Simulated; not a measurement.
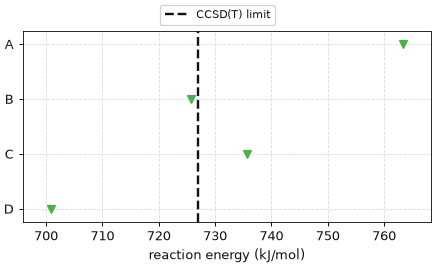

Electronic reaction energy of Si₂H₅O₃F (O[Si](O)(F)O[SiH3]) → H₂O₂ (OO) + Si₂H₃OF (F[Si]O[SiH3]) [singlet] (SMILES in brackets) at several levels (functionals in def2-TZVPP unless a basis is named), isolated molecules at PBE0-D4 triple-zeta geometries, minima by their frequencies, no zero-point or thermal terms. The line is frozen-core CCSD(T) at the basis limit (MP2 extrapolated from triple and quadruple zeta, plus CCSD(T) less MP2 in a smaller set). The limit lies 11.5 kJ/mol from CCSD(T)/def2-TZVPP, so the line itself is uncertain by a part of that.

The letters stand for HF/def2-limit, HSE06, r2SCAN and r2SCANh. Which is which?

A: HF/def2-limit (763.4 kJ/mol); B: r2SCAN (725.8 kJ/mol); C: r2SCANh (735.7 kJ/mol); D: HSE06 (700.8 kJ/mol).

Known limits of this run: one conformer of each flexible molecule.
